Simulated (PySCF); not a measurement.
# CH4 (methane) at CCSDTQ/STO-3G

Aim: the energy change on altering one bond length of CH4 (methane) at CCSDTQ/STO-3G, from 2 runs. Input form: a Python script.

The results are computed with PySCF 2.14.0.

11 further runs of the same task are left out: 2 that didn't finish, 9 set aside as unsound or not needed.

**1. The structure to begin with**

CH4: 5 atoms, total charge 0, spin state singlet. As SMILES, `C`. The shape is that of a PBE0-D4/def2-TZVP optimisation.

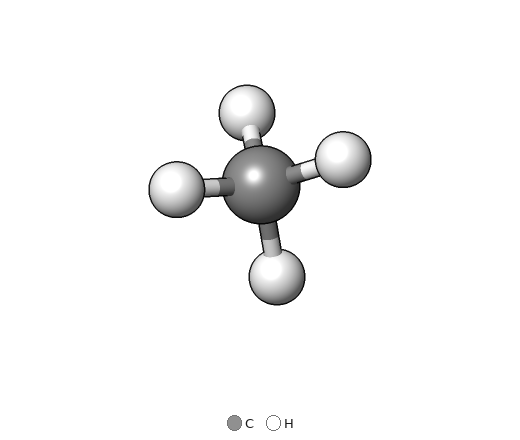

The structure, seen from a chosen angle (carbon grey, hydrogen white).

**2. The energy at CCSDTQ/STO-3G**

Contents of job.py:

```python
from pyscf import gto, scf, cc

mol = gto.Mole()
mol.atom = '''
C        0.000000       0.000000       0.000000
H        0.159000      -0.243200       1.050200
H       -1.006700       0.395200      -0.132900
H        0.119700      -0.899500      -0.603300
H        0.728100       0.747400      -0.313900
'''
mol.basis = 'sto-3g'
mol.verbose = 3
mol.max_memory = 1860
mol.build()

hf = scf.RHF(mol)
hf.conv_tol = 1e-10
hf.kernel()
if not hf.converged:
    hf = hf.newton().run(hf.mo_coeff, hf.mo_occ)

mycc = cc.CCSDTQ(hf, frozen=1)
mycc.kernel()
e_tot = mycc.e_tot
print('E(%s) = %.9f' % ('CCSDTQ', e_tot))
```

Run with:

```console
$ OMP_NUM_THREADS=1 python job.py
```

What it wrote:

```text
converged SCF energy = -39.7267161564354
_make_eris_incore_RCCSDTQ

WARN: A large `blksize` is being used, which may cause large memory consumption
      for storing contraction intermediates. If memory is sufficient, consider using
      `pyscf.cc.rccsdtq_highm.RCCSDTQ` instead.

RCCSDTQ converged
E(RCCSDTQ) = -39.80557894802899   E_corr = -0.07886279159357452
E_corr(same-spin) = -0.0017523650372625
E_corr(oppo-spin) = -0.077110426556312
E(CCSDTQ) = -39.805578948
```

Wall time 0.8 s (1 thread of AMD EPYC 9R45 (Zen 5), shared host); peak memory 0.11 GiB.

**3. The distorted shape, same level**

Contents of calc.py:

```python
from pyscf import gto, scf, cc

mol = gto.Mole()
mol.atom = [
    ('C', (1.208056, -0.474246, 0.159482)),
    ('H', (1.367056, -0.717446, 1.209682)),
    ('H', (-1.006700, 0.395200, -0.132900)),
    ('H', (1.327756, -1.373746, -0.443818)),
    ('H', (1.936156, 0.273154, -0.154418)),
]
mol.verbose = 4
mol.max_memory = 1860
mol.basis = 'sto-3g'
mol.spin = 0
mol.build()

myscf = scf.RHF(mol)
myscf.conv_tol = 1e-10
myscf.kernel()
if not myscf.converged:
    myscf = myscf.newton().run(myscf.mo_coeff, myscf.mo_occ)

mycc = cc.CCSDTQ(myscf, frozen=1)
mycc.kernel()
etot = mycc.e_tot
print('Final energy', etot)
```

Run with:

```console
$ OMP_NUM_THREADS=1 python calc.py
```

What it wrote:

```text
PySCF version 2.14.0

[INPUT] num. atoms = 5
[INPUT] num. electrons = 10
[INPUT] charge = 0
[INPUT] spin (= nelec alpha-beta = 2S) = 0
[INPUT] symmetry False subgroup None
[INPUT] Mole.unit = angstrom
[INPUT] Symbol           X                Y                Z      unit          X                Y                Z       unit  Magmom
[INPUT]  1 C      1.208056000000  -0.474246000000   0.159482000000 AA    2.282894983138  -0.896195055670   0.301377301798 Bohr   0.0
[INPUT]  2 H      1.367056000000  -0.717446000000   1.209682000000 AA    2.583361436943  -1.355776449165   2.285967677816 Bohr   0.0
[INPUT]  3 H     -1.006700000000   0.395200000000  -0.132900000000 AA   -1.902387289600   0.746819764428  -0.251144601955 Bohr   0.0
[INPUT]  4 H      1.327756000000  -1.373746000000  -0.443818000000 AA    2.509095200248  -2.596003704717  -0.838694469152 Bohr   0.0
[INPUT]  5 H      1.936156000000   0.273154000000  -0.154418000000 AA    3.658804574433   0.516186249829  -0.291807728703 Bohr   0.0

nuclear repulsion = 11.4971671174232
number of shells = 7
number of NR pGTOs = 27
number of NR cGTOs = 9
basis = sto-3g
ecp = {}

******** <class 'pyscf.scf.hf.RHF'> ********
method = RHF
initial guess = minao
damping factor = 0
level_shift factor = 0
DIIS = <class 'pyscf.scf.diis.CDIIS'>
diis_start_cycle = 1
diis_space = 8
diis_damp = 0
SCF conv_tol = 1e-10
SCF conv_tol_grad = None
SCF max_cycles = 50
direct_scf = True
direct_scf_tol = 1e-13
Set gradient conv threshold to 1e-05
Initial guess from minao.
init E= -39.0920694815878
  HOMO = -0.152482130633736  LUMO = -0.00277814453248038  gap/eV = 4.07365
cycle= 1 E= -39.3813271184475  delta_E= -0.289  |g|= 0.141  |ddm|=  2.2
  HOMO = -0.227761739898221  LUMO = 0.124129567318586  gap/eV = 9.57545
cycle= 2 E= -39.3882088940187  delta_E= -0.00688  |g|= 0.122  |ddm|= 0.422
  HOMO = -0.229426480570664  LUMO = 0.125807392461177  gap/eV = 9.66641
cycle= 3 E= -39.3944095112845  delta_E= -0.0062  |g|= 0.0163  |ddm|= 0.195
  HOMO = -0.238559393545486  LUMO = 0.121316403928863  gap/eV = 9.79272
cycle= 4 E= -39.3945663742273  delta_E= -0.000157  |g|= 0.00325  |ddm|= 0.0325
  HOMO = -0.237195806989996  LUMO = 0.121860517072843  gap/eV = 9.77042
cycle= 5 E= -39.3945704877156  delta_E= -4.11e-06  |g|= 9.38e-05  |ddm|= 0.00444
  HOMO = -0.237210203503861  LUMO = 0.121986446997487  gap/eV = 9.77424
cycle= 6 E= -39.3945704912288  delta_E= -3.51e-09  |g|= 3.2e-06  |ddm|= 0.000167
  HOMO = -0.237205098867376  LUMO = 0.121982075478542  gap/eV = 9.77398
cycle= 7 E= -39.3945704912344  delta_E= -5.59e-12  |g|= 2.78e-07  |ddm|= 7.81e-06
  HOMO = -0.237205524559077  LUMO = 0.121982531597997  gap/eV = 9.77400
Extra cycle  E= -39.3945704912344  delta_E= -6.39e-14  |g|= 1.46e-07  |ddm|= 7.38e-07
converged SCF energy = -39.3945704912344

******** <class 'pyscf.cc.rccsdtq.RCCSDTQ'> ********
RCCSDTQ nocc = 4, nmo = 8
Allocating only the i<=j<=k<=l part of the T4 amplitude in memory
frozen orbitals 1
max_cycle = 50
conv_tol = 1e-07
conv_tol_normt = 1e-06
diis with the T4 amplitude
diis_space = 6
diis_start_cycle = 0
diis_start_energy_diff = 1e+09
einsum_backend: numpy
_make_eris_incore_RCCSDTQ
blksize  4

WARN: A large `blksize` is being used, which may cause large memory consumption
      for storing contraction intermediates. If memory is sufficient, consider using
      `pyscf.cc.rccsdtq_highm.RCCSDTQ` instead.

Approximate memory usage estimate
    T4 memory                70.0 KB
    R4 memory                70.0 KB
    Symmetrized T4 memory    80.0 KB
    ERIs memory              32.0 KB
    T1-ERIs memory           32.0 KB
    Intermediates memory     64.0 KB
Init t2, MP2 energy = -39.532514286501  E_corr(MP2) -0.137943795267
Init E_corr(RCCSDTQ) = -0.137943795266888
cycle =  1  E_corr(RCCSDTQ) = -0.182700591840  dE = -4.475679657340e-02  norm(d tamps) = 1.70342295e-01
cycle =  2  E_corr(RCCSDTQ) = -0.203006962543  dE = -2.030637070254e-02  norm(d tamps) = 7.99843042e-02
cycle =  3  E_corr(RCCSDTQ) = -0.216400164262  dE = -1.339320171923e-02  norm(d tamps) = 3.36049092e-02
cycle =  4  E_corr(RCCSDTQ) = -0.216688321191  dE = -2.881569291211e-04  norm(d tamps) = 6.34512646e-03
cycle =  5  E_corr(RCCSDTQ) = -0.216683069978  dE =  5.251213573837e-06  norm(d tamps) = 3.01676119e-03
cycle =  6  E_corr(RCCSDTQ) = -0.217019281254  dE = -3.362112759610e-04  norm(d tamps) = 6.80272070e-04
cycle =  7  E_corr(RCCSDTQ) = -0.216920777078  dE =  9.850417511401e-05  norm(d tamps) = 2.61169650e-04
cycle =  8  E_corr(RCCSDTQ) = -0.216924023423  dE = -3.246344432439e-06  norm(d tamps) = 2.74750374e-05
cycle =  9  E_corr(RCCSDTQ) = -0.216924083835  dE = -6.041170155791e-08  norm(d tamps) = 5.87239760e-06
cycle = 10  E_corr(RCCSDTQ) = -0.216923381161  dE =  7.026736707771e-07  norm(d tamps) = 1.82135552e-06
cycle = 11  E_corr(RCCSDTQ) = -0.216923443954  dE = -6.279312370072e-08  norm(d tamps) = 4.09908127e-07
RCCSDTQ converged
E(RCCSDTQ) = -39.61149393518847   E_corr = -0.216923443954034
E_corr(same-spin) = 0.000163629868448942
E_corr(oppo-spin) = -0.217087073822483
Final energy -39.61149393518847
```

Wall time 0.86 s (1 thread of AMD EPYC 9R45 (Zen 5), shared host); peak memory 0.11 GiB.

**4. What came out**

At CCSDTQ/STO-3G, 1 core orbital frozen:

```
                                                         quantity         value
                                        first shape: total energy  -39.80558 Eh
                first shape: dipole moment (Hartree–Fock density)        0.00 D
                 first shape: HOMO energy (Hartree–Fock orbitals)     -14.09 eV
                 first shape: LUMO energy (Hartree–Fock orbitals)      19.41 eV
               first shape: HOMO–LUMO gap (Hartree–Fock orbitals)      33.50 eV
          first shape: correlation energy (1 core orbital frozen)     -78.9 mEh
                                       first shape: T1 diagnostic         0.000
                                    distorted shape: total energy  -39.61149 Eh
            distorted shape: dipole moment (Hartree–Fock density)        0.82 D
             distorted shape: HOMO energy (Hartree–Fock orbitals)      -6.45 eV
             distorted shape: LUMO energy (Hartree–Fock orbitals)       3.32 eV
           distorted shape: HOMO–LUMO gap (Hartree–Fock orbitals)       9.77 eV
      distorted shape: correlation energy (1 core orbital frozen)    -216.9 mEh
                                   distorted shape: T1 diagnostic         0.010
energy change with the C1–H3 bond stretched from 1.090 to 2.397 Å      5.281 eV
```

In words: With the C1–H3 bond stretched from 1.090 to 2.397 Å the energy rises by 5.28 eV (510 kJ/mol). The first shape isn't relaxed at this level, so the change isn't measured from a minimum. The minimal basis adds a large error of its own. Mulliken charges (first shape) of the mean-field density run from -0.26 on C1 to +0.06 on H2. Mulliken charges (distorted shape) of the mean-field density run from -0.14 on C1 to +0.06 on H2.
